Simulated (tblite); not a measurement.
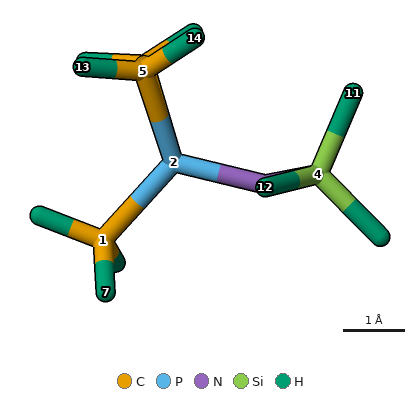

Fig. 1: The starting structure (stick view, seen at a tilt; atoms are numbered from 1 in the order of the input). Bond lengths as drawn: C–C 1.51 Å, C–H 1.09 to 1.13 Å, C–P 1.79 to 1.82 Å, H–Si 1.46 to 1.47 Å, N–P 1.58 Å and N–Si 1.76 Å.

# Run report: C₃H₁₀NPSi, geometry relaxation (part 1 of 4)

C₃H₁₀NPSi, computed with GFN2-xTB geometry optimisation, gas phase (tblite 0.8.0).

### Output
```
step      E/eV     max force
  0    -507.26781    2.128
  1    -507.45959    0.939
  2    -507.50533    0.568
  3    -507.54220    0.573
  4    -507.58166    0.485
  5    -507.59527    0.280
  6    -507.60534    0.248
  7    -507.61898    0.475
  8    -507.63550    0.571
  9    -507.64846    0.380
 10    -507.65636    0.244
 11    -507.66269    0.223
 12    -507.67024    0.354
 13    -507.67763    0.316
 14    -507.68304    0.199
 15    -507.68734    0.197
 16    -507.69248    0.271
 17    -507.69876    0.354
 18    -507.70540    0.287
 19    -507.71116    0.212
 20    -507.71577    0.198
 21    -507.72010    0.223
 22    -507.72496    0.279
 23    -507.73069    0.277
 24    -507.73758    0.258
 25    -507.74479    0.234
 26    -507.75051    0.202
 27    -507.75450    0.126
 28    -507.75779    0.138
 29    -507.76100    0.182
 30    -507.76426    0.152
 31    -507.76734    0.169
 32    -507.77018    0.161
 33    -507.77309    0.189
 34    -507.77612    0.178
 35    -507.77866    0.111
 36    -507.78056    0.148
 37    -507.78260    0.169
 38    -507.78530    0.200
 39    -507.78807    0.156
 40    -507.78990    0.097
 41    -507.79136    0.095
 42    -507.79239    0.095
 43    -507.79338    0.086
 44    -507.79437    0.088
 45    -507.79551    0.100
 46    -507.79698    0.109
 47    -507.79904    0.149
 48    -507.80169    0.148
 49    -507.80481    0.131
 50    -507.80821    0.163
 51    -507.81135    0.156
 52    -507.81358    0.105
 53    -507.81477    0.088
 54    -507.81505    0.122
 55    -507.81616    0.071
 56    -507.81684    0.059
 57    -507.81821    0.058
 58    -507.81933    0.060
 59    -507.82031    0.070
 60    -507.82078    0.050
 61    -507.82119    0.047
 62    -507.82155    0.058
 63    -507.82228    0.085
 64    -507.82316    0.095
 65    -507.82397    0.068
 66    -507.82455    0.055
 67    -507.82501    0.057
 68    -507.82544    0.057
 69    -507.82584    0.073
 70    -507.82619    0.049
 71    -507.82649    0.047
 72    -507.82676    0.047
 73    -507.82708    0.068
 74    -507.82773    0.091
 75    -507.82867    0.093
 76    -507.82984    0.098
 77    -507.83089    0.076
 78    -507.83165    0.065
 79    -507.83209    0.057
 80    -507.83257    0.063
 81    -507.83312    0.069
 82    -507.83359    0.052
 83    -507.83388    0.042
 84    -507.83404    0.024
 85    -507.83417    0.024
 86    -507.83429    0.029
 87    -507.83438    0.026
 88    -507.83445    0.019
 89    -507.83451    0.019
 90    -507.83458    0.021
 91    -507.83465    0.022
 92    -507.83469    0.013
 93    -507.83472    0.011
 94    -507.83474    0.011
 95    -507.83478    0.018
 96    -507.83482    0.019
 97    -507.83486    0.018
 98    -507.83492    0.020
 99    -507.83500    0.024
100    -507.83511    0.030
101    -507.83526    0.028
102    -507.83536    0.020
103    -507.83542    0.019
104    -507.83546    0.016
105    -507.83552    0.020
106    -507.83562    0.029
107    -507.83579    0.034
108    -507.83599    0.032
109    -507.83617    0.035
110    -507.83634    0.034
111    -507.83652    0.032
112    -507.83676    0.044
113    -507.83701    0.044
114    -507.83724    0.038
115    -507.83739    0.040
116    -507.83757    0.037
117    -507.83772    0.031
118    -507.83801    0.046
119    -507.83819    0.039
120    -507.83837    0.034
121    -507.83851    0.028
122    -507.83867    0.031
123    -507.83892    0.050
124    -507.83928    0.048
125    -507.83965    0.076
126    -507.83976    0.063
127    -507.84015    0.027
128    -507.84032    0.033
129    -507.84059    0.031
130    -507.84074    0.041
131    -507.84097    0.031
132    -507.84120    0.034
133    -507.84136    0.027
134    -507.84147    0.018
135    -507.84154    0.016
136    -507.84159    0.020
137    -507.84165    0.021
138    -507.84172    0.024
139    -507.84177    0.015
140    -507.84179    0.009
```

### Trajectory as extended XYZ (Å, eV, eV/Å), 51 of the 141 frames kept, from step=0 to step=140
```
16
Properties=species:S:1:pos:R:3:forces:R:3 step=0 energy=-507.26781
C    -1.3316   -1.7374    0.1961   -1.8320  -0.8490  -0.0550
P    -0.3282   -0.3061   -0.2173    1.8700   0.4180  -0.5560
N     1.1211   -0.5229   -0.7990    0.4790  -0.2010   0.3500
Si    2.5870    0.0055    0.0264   -0.8870  -0.5140  -0.4800
C    -0.5974    1.2944    0.5485    0.0920   1.0950   1.6310
C    -1.3274    1.1111   -0.7580   -1.0390  -0.7930  -1.6790
H    -0.8271   -2.4531    0.8502    0.0100   0.3320   0.0180
H    -2.3291   -1.4308    0.6129    0.9200  -0.1650  -0.0880
H    -1.5867   -2.2884   -0.7453    0.4370   0.4700   0.4650
H     3.6418   -0.9373   -0.3498   -0.1000   0.0790  -0.0830
H     2.9026    1.3804   -0.3728    0.0740   0.0350   0.0310
H     2.4274   -0.0497    1.4883    0.0520   0.1080   0.0290
H    -1.2457    1.3859    1.4499    0.6860   0.3330  -0.7090
H     0.2773    1.9960    0.4477   -0.9440  -0.8540   0.6000
H    -0.9746    1.5755   -1.6878   -0.2280   0.2140   0.6390
H    -2.4169    0.9857   -0.7014    0.4090   0.2930  -0.1120
16
Properties=species:S:1:pos:R:3:forces:R:3 step=3 energy=-507.54220
C    -1.3671   -1.7550    0.1930    0.3920   0.4160  -0.0340
P    -0.2863   -0.2872   -0.2223    0.1050  -0.4960   0.1060
N     1.1481   -0.5457   -0.7994   -0.1770  -0.3590  -0.1410
Si    2.5662   -0.0106    0.0139    0.2150   0.0620   0.0900
C    -0.6088    1.3088    0.5647   -0.3050  -0.2710  -0.2280
C    -1.3383    1.0664   -0.7957   -0.0160  -0.0690  -0.1120
H    -0.8311   -2.4344    0.8507    0.0040   0.0920   0.0940
H    -2.3065   -1.4315    0.6200   -0.0730   0.1000   0.1830
H    -1.5699   -2.2740   -0.7381    0.0820  -0.0030  -0.1980
H     3.6344   -0.9328   -0.3557   -0.0390  -0.0040  -0.1050
H     2.9045    1.3763   -0.3697   -0.0120  -0.1180   0.0510
H     2.4300   -0.0432    1.4857    0.0190   0.0790  -0.0660
H    -1.2270    1.4089    1.4374   -0.0900   0.2410   0.1110
H     0.2427    1.9681    0.4819   -0.0180   0.0490   0.2870
H    -0.9844    1.5982   -1.6677   -0.0900   0.2960   0.1220
H    -2.4144    0.9967   -0.7101    0.0020  -0.0160  -0.1610
16
Properties=species:S:1:pos:R:3:forces:R:3 step=6 energy=-507.60534
C    -1.3530   -1.7327    0.1892   -0.0430  -0.1000   0.0610
P    -0.2661   -0.3092   -0.2166   -0.0940   0.1550  -0.1290
N     1.1567   -0.5964   -0.8091    0.0180  -0.1560   0.1620
Si    2.5695   -0.0169    0.0112   -0.0460  -0.0950  -0.0830
C    -0.6383    1.2880    0.5517    0.0820  -0.0340   0.2090
C    -1.3371    1.0374   -0.8171    0.0410   0.1770   0.1090
H    -0.8322   -2.4135    0.8595    0.0660   0.0310   0.0320
H    -2.2955   -1.4202    0.6382    0.1120   0.1020  -0.0630
H    -1.5506   -2.2617   -0.7478    0.0590   0.1010   0.0700
H     3.6295   -0.9332   -0.3715    0.0650  -0.0670  -0.0950
H     2.9041    1.3638   -0.3638   -0.0170   0.0140  -0.0190
H     2.4332   -0.0312    1.4787    0.0010   0.0350  -0.0030
H    -1.2321    1.4427    1.4398   -0.2260  -0.0680  -0.0770
H     0.2180    1.9546    0.5269   -0.0460  -0.0290  -0.0340
H    -0.9978    1.6415   -1.6464    0.0080   0.1140   0.0140
H    -2.4160    0.9959   -0.7345    0.0200  -0.1810  -0.1560
16
Properties=species:S:1:pos:R:3:forces:R:3 step=8 energy=-507.63550
C    -1.3411   -1.7216    0.1937   -0.1760  -0.2760   0.0570
P    -0.2678   -0.3178   -0.2278    0.0180   0.5620  -0.1000
N     1.1551   -0.6455   -0.7954    0.1760  -0.0110   0.2280
Si    2.5711   -0.0279    0.0026   -0.0740  -0.2010  -0.0930
C    -0.6469    1.2680    0.5674    0.0010   0.1930   0.0920
C    -1.3333    1.0521   -0.8158    0.1140  -0.0700   0.0700
H    -0.8230   -2.4003    0.8706    0.0570   0.0510  -0.0300
H    -2.2788   -1.4000    0.6419    0.0260   0.0770  -0.0610
H    -1.5335   -2.2441   -0.7480    0.0010   0.0040   0.1160
H     3.6361   -0.9432   -0.3932   -0.0310   0.0210  -0.0390
H     2.9011    1.3569   -0.3625   -0.0400   0.0020  -0.0670
H     2.4351   -0.0199    1.4740    0.0180  -0.0080  -0.0600
H    -1.2674    1.4531    1.4350   -0.1100  -0.1950  -0.0910
H     0.2033    1.9484    0.5472   -0.0950  -0.1140  -0.0200
H    -1.0047    1.6800   -1.6322    0.0620   0.0760   0.0410
H    -2.4130    0.9707   -0.7688    0.0530  -0.1120  -0.0430
16
Properties=species:S:1:pos:R:3:forces:R:3 step=11 energy=-507.66269
C    -1.3358   -1.7183    0.2002    0.0590   0.1860  -0.0440
P    -0.2666   -0.2977   -0.2407    0.0410  -0.1470   0.1620
N     1.1590   -0.6897   -0.7624   -0.0570   0.0690   0.0570
Si    2.5739   -0.0490   -0.0086    0.1140   0.0710   0.0620
C    -0.6610    1.2662    0.5850   -0.1370   0.0650  -0.1320
C    -1.3244    1.0679   -0.8144    0.0110   0.0000  -0.1220
H    -0.8073   -2.3848    0.8795    0.0240   0.0700  -0.0350
H    -2.2658   -1.3746    0.6408   -0.0680  -0.0080  -0.0010
H    -1.5207   -2.2332   -0.7407   -0.0660  -0.1230   0.0280
H     3.6404   -0.9518   -0.4180   -0.0040  -0.0100  -0.0350
H     2.8928    1.3468   -0.3688   -0.0570  -0.0840  -0.0870
H     2.4395   -0.0115    1.4624    0.0510  -0.0480  -0.0390
H    -1.3132    1.4414    1.4265   -0.0490  -0.1530   0.0510
H     0.1867    1.9392    0.5649    0.0030   0.0800   0.0740
H    -1.0043    1.7223   -1.6135    0.0690   0.0580   0.0320
H    -2.4008    0.9356   -0.8036    0.0670  -0.0260   0.0290
16
Properties=species:S:1:pos:R:3:forces:R:3 step=14 energy=-507.68304
C    -1.3316   -1.6982    0.1995   -0.0490   0.0140  -0.0170
P    -0.2589   -0.2856   -0.2275   -0.0280  -0.1260   0.0230
N     1.1627   -0.7134   -0.7222   -0.0100   0.0370  -0.0440
Si    2.5897   -0.0608   -0.0119    0.0320   0.0530   0.0070
C    -0.6921    1.2786    0.5823    0.0650  -0.1520   0.0730
C    -1.3111    1.0737   -0.8310    0.0110   0.0290  -0.0110
H    -0.7912   -2.3566    0.8794   -0.0340   0.0970   0.0100
H    -2.2645   -1.3551    0.6385   -0.0170  -0.0450   0.0080
H    -1.5207   -2.2428   -0.7256   -0.0320  -0.0020   0.0190
H     3.6431   -0.9601   -0.4446    0.0740  -0.0590  -0.0370
H     2.8767    1.3273   -0.3917    0.0090   0.0590  -0.1150
H     2.4535   -0.0134    1.4487    0.0990  -0.0420   0.1330
H    -1.3576    1.4033    1.4238   -0.0090  -0.0190  -0.0130
H     0.1659    1.9413    0.5935   -0.1250   0.1220   0.0960
H    -0.9911    1.7675   -1.5941    0.0250  -0.0160  -0.0740
H    -2.3803    0.9033   -0.8284   -0.0100   0.0470  -0.0590
16
Properties=species:S:1:pos:R:3:forces:R:3 step=17 energy=-507.69876
C    -1.3383   -1.6836    0.1967   -0.0830  -0.1560   0.0440
P    -0.2556   -0.2901   -0.2178    0.0220   0.2560  -0.2430
N     1.1669   -0.7219   -0.6993    0.1330   0.0010   0.0160
Si    2.6074   -0.0625   -0.0121   -0.0230  -0.0840  -0.0180
C    -0.7062    1.2665    0.5896    0.0160   0.0440   0.0600
C    -1.2977    1.0788   -0.8433    0.0460  -0.0540   0.1260
H    -0.7855   -2.3209    0.8824   -0.0280  -0.0370   0.0980
H    -2.2702   -1.3485    0.6390   -0.0660   0.0110   0.0190
H    -1.5278   -2.2522   -0.7127   -0.0160   0.0290  -0.0360
H     3.6546   -0.9733   -0.4684   -0.0460   0.0660   0.0370
H     2.8664    1.3221   -0.4291    0.0330   0.0170  -0.0450
H     2.4830   -0.0228    1.4583    0.1390  -0.0090  -0.0330
H    -1.3908    1.3700    1.4200   -0.0270  -0.0190  -0.0380
H     0.1278    1.9624    0.6318   -0.1360  -0.0250   0.0640
H    -0.9764    1.7943   -1.5908    0.0090  -0.1390   0.0280
H    -2.3654    0.8905   -0.8558    0.0260   0.0990  -0.0790
16
Properties=species:S:1:pos:R:3:forces:R:3 step=20 energy=-507.71577
C    -1.3506   -1.6760    0.1981    0.0950   0.0810   0.0160
P    -0.2498   -0.2810   -0.2328    0.0090  -0.1010   0.0320
N     1.1815   -0.7318   -0.6720   -0.0470  -0.0160  -0.0190
Si    2.6294   -0.0683   -0.0131    0.0100   0.0580  -0.0180
C    -0.7236    1.2549    0.6055   -0.1110   0.0410  -0.0660
C    -1.2809    1.0861   -0.8451   -0.0760   0.0530  -0.0070
H    -0.7839   -2.2841    0.8996   -0.0780  -0.0920   0.0470
H    -2.2848   -1.3398    0.6410    0.0290   0.0210  -0.0380
H    -1.5391   -2.2602   -0.7017    0.0110   0.0240   0.0150
H     3.6645   -0.9816   -0.4923   -0.0310   0.0650   0.0450
H     2.8589    1.3148   -0.4788    0.0430  -0.1050   0.0700
H     2.5398   -0.0350    1.4645    0.1380   0.0360  -0.1380
H    -1.4373    1.3262    1.4124   -0.0740  -0.0490   0.0100
H     0.0679    1.9892    0.6868    0.0310  -0.0200   0.0340
H    -0.9553    1.8070   -1.5838    0.0820  -0.0730   0.0370
H    -2.3443    0.8886   -0.8995   -0.0320   0.0760  -0.0210
16
Properties=species:S:1:pos:R:3:forces:R:3 step=22 energy=-507.72496
C    -1.3499   -1.6680    0.2016    0.0500   0.0570   0.0050
P    -0.2451   -0.2767   -0.2414   -0.0620  -0.1290   0.2400
N     1.1891   -0.7440   -0.6559   -0.1200   0.0230  -0.0320
Si    2.6404   -0.0707   -0.0176   -0.0400   0.0380  -0.0620
C    -0.7445    1.2535    0.6098   -0.0190  -0.0670   0.0050
C    -1.2766    1.0921   -0.8456   -0.0590   0.0160  -0.0730
H    -0.7893   -2.2716    0.9147   -0.0900  -0.0530  -0.0210
H    -2.2884   -1.3301    0.6391    0.0890   0.0340  -0.0630
H    -1.5420   -2.2602   -0.6941    0.0430   0.0310   0.0610
H     3.6663   -0.9797   -0.5029    0.0720  -0.0300  -0.0110
H     2.8587    1.3007   -0.4991    0.0580   0.0150   0.0440
H     2.5840   -0.0368    1.4533    0.1010   0.0510  -0.0130
H    -1.4725    1.2984    1.4075   -0.0480  -0.0490  -0.0240
H     0.0345    1.9979    0.7222    0.0090  -0.0260  -0.0040
H    -0.9369    1.8113   -1.5740    0.1190   0.0380  -0.0520
H    -2.3354    0.8927   -0.9289   -0.1060   0.0530   0.0000
16
Properties=species:S:1:pos:R:3:forces:R:3 step=25 energy=-507.74479
C    -1.3475   -1.6527    0.2118   -0.1420  -0.1780   0.0560
P    -0.2460   -0.2767   -0.2255   -0.0700   0.1920   0.1000
N     1.1878   -0.7525   -0.6310   -0.0240   0.0730   0.0430
Si    2.6561   -0.0718   -0.0368   -0.0190  -0.1230  -0.0560
C    -0.7879    1.2440    0.6198    0.0360  -0.0320   0.0790
C    -1.2745    1.0999   -0.8541    0.1020  -0.1360  -0.0200
H    -0.8198   -2.2602    0.9449   -0.0030  -0.0440  -0.0060
H    -2.2892   -1.3066    0.6253   -0.0430   0.1080   0.0140
H    -1.5437   -2.2579   -0.6715    0.0880  -0.0080  -0.0410
H     3.6808   -0.9779   -0.5220    0.0850  -0.1020  -0.0960
H     2.8715    1.2808   -0.5372    0.0480   0.2060  -0.0280
H     2.6998   -0.0336    1.4297   -0.0150   0.0660   0.0690
H    -1.5469    1.2300    1.3924    0.0010   0.0090  -0.0640
H    -0.0377    2.0111    0.7929   -0.0800  -0.1070  -0.0620
H    -0.8757    1.8102   -1.5642    0.0370   0.0140   0.0060
H    -2.3345    0.9229   -0.9858    0.0000   0.0620   0.0070
16
Properties=species:S:1:pos:R:3:forces:R:3 step=28 energy=-507.75779
C    -1.3576   -1.6568    0.2224   -0.0200   0.0200   0.0040
P    -0.2533   -0.2722   -0.2029    0.0250  -0.1310  -0.0360
N     1.1798   -0.7431   -0.6147    0.0600   0.0590   0.0700
Si    2.6669   -0.0775   -0.0521    0.1160   0.0690  -0.0030
C    -0.8105    1.2364    0.6295   -0.0700   0.0160  -0.0380
C    -1.2675    1.0942   -0.8615    0.0130   0.0150   0.0480
H    -0.8398   -2.2641    0.9611   -0.0260  -0.0360   0.0310
H    -2.2964   -1.2844    0.6184   -0.0770  -0.0030   0.0200
H    -1.5360   -2.2592   -0.6650    0.0300  -0.0140  -0.0460
H     3.6966   -0.9871   -0.5412   -0.0500  -0.0290  -0.0830
H     2.8850    1.2887   -0.5569    0.0040  -0.0330   0.0350
H     2.7607   -0.0240    1.4208   -0.0660   0.0440  -0.0740
H    -1.5869    1.1943    1.3797   -0.0520   0.0650   0.0070
H    -0.0788    2.0097    0.8216    0.0120  -0.0030  -0.0070
H    -0.8369    1.8044   -1.5584   -0.0100  -0.0650   0.0760
H    -2.3328    0.9498   -1.0122    0.1110   0.0260  -0.0040
```
